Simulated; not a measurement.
**B3BrH6N4 (SMILES NB1NBNB(Br)N1): density, localisation and related maps**

```xyz
14

B     2.4599    1.0237   -0.6730
B     0.5336    1.0632    0.9587
B     2.7033    0.0447    1.6197
Br    3.8078   -0.8656    2.9597
N     3.0023    1.3293   -1.9451
N     1.1000    1.3593   -0.3107
N     1.3599    0.3976    1.9233
N     3.2398    0.3522    0.3483
H     2.4795    1.7966   -2.6735
H     3.9497    1.1024   -2.2154
H     0.5133    1.8295   -0.9896
H    -0.6066    1.3608    1.2211
H     0.9818    0.1746    2.8354
H     4.1995    0.0903    0.1569
```

Geometry: B3LYP-D3(BJ)/def2-SVP.

Computed with an electronic-structure code, isolated molecule in a Gaussian basis; Kohn-Sham density functional theory, functional PBE0.

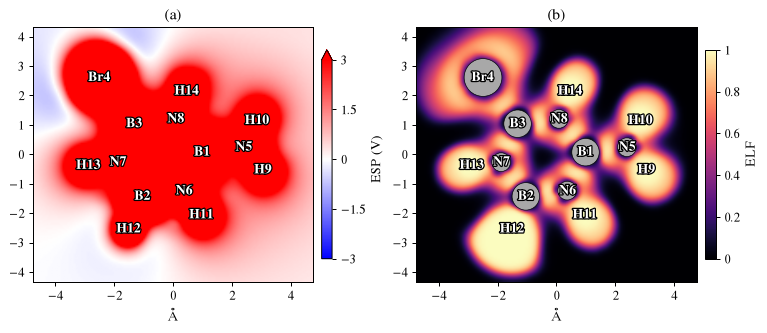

Figure 1. (a) electrostatic potential; (b) electron localisation function on the molecular plane. Grey discs cover the atomic cores in the ELF map.

Read the bonding off the picture.

- The plane passes through B, Br, N and H nuclei.
- B–N (1.41 Å): the ELF peaks at about 0.95 between the atoms; a polar covalent bond.
- B–Br (1.96 Å): the ELF peaks at about 0.90 between the atoms: a shared but strongly polarised pair.
- N–H (1.01 Å): the ELF climbs to about 1 towards the hydrogen, as it does in any bond to H: a covalent bond by its length.
- B–H (1.21 Å): the ELF climbs to about 1 towards the hydrogen: a covalent bond by its length.
- The ELF also peaks beside Br4, away from the bonds: lone-pair regions.
- In this plane, outside the dense part of the molecule, the potential is most negative (−0.7 V) near Br4.

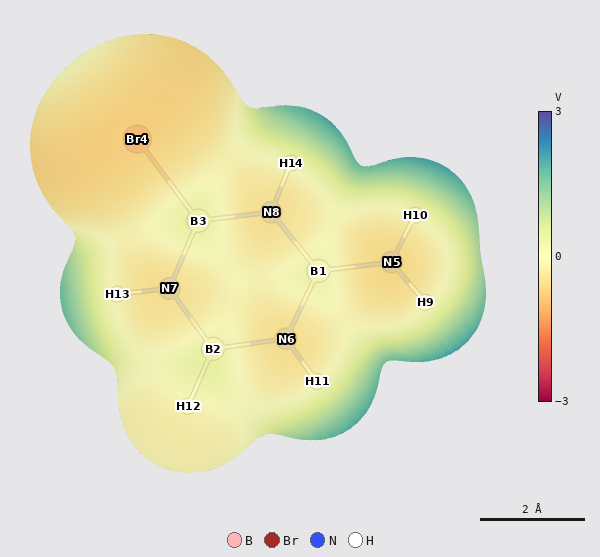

Figure 2. The molecular electrostatic potential painted on the density surface at 0.002 e/bohr³, seen across its widest extent; the colour scale runs from red (negative) to blue (positive).

Which sites attract a positive test charge, and which a negative one?

A positive charge is drawn to the negative regions and a negative charge to the positive ones. The most negative region (about −0.7 V) lies over Br4, the most positive (about +2.0 V) over H9, H10 and H14.

How polar is the molecule by this calculation?

Its dipole moment is 3.39 D.

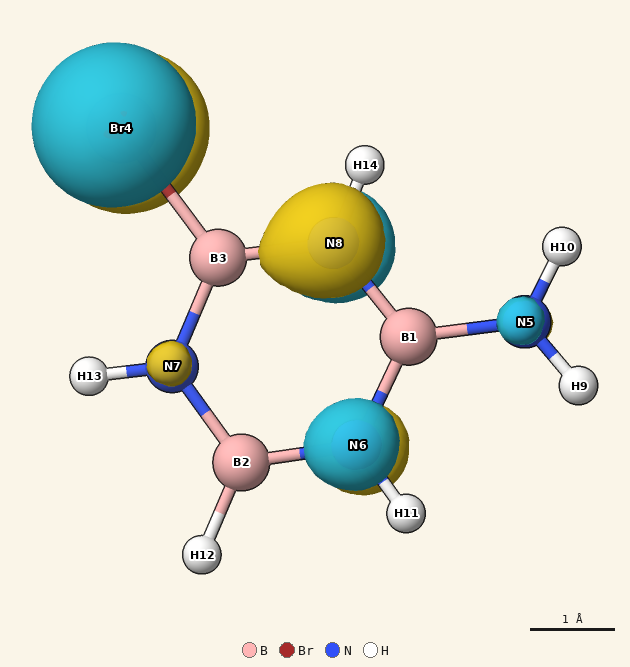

Figure 3. The HOMO−1 at ±0.15 Å⁻³ᐟ² (yellow and cyan are the two phases), seen across its widest extent.

What is the character of this orbital?

Its weight (Hirshfeld) is mainly on Br4 (about 55 %), N8 (about 20 %) and N6 (about 10 %); it changes sign across the molecular plane (π type). Its energy is −7.78 eV.

Timing: the run behind this (14 atoms in its input) took 18 s on 2 threads of Arm Neoverse V2. Launch command: `dft run input.yaml --threads 2 --pin off --max-ram 5220MiB --events-out events.jsonl --progress --plain --runs-dir runs`. The host was shared, and the program was a development build.
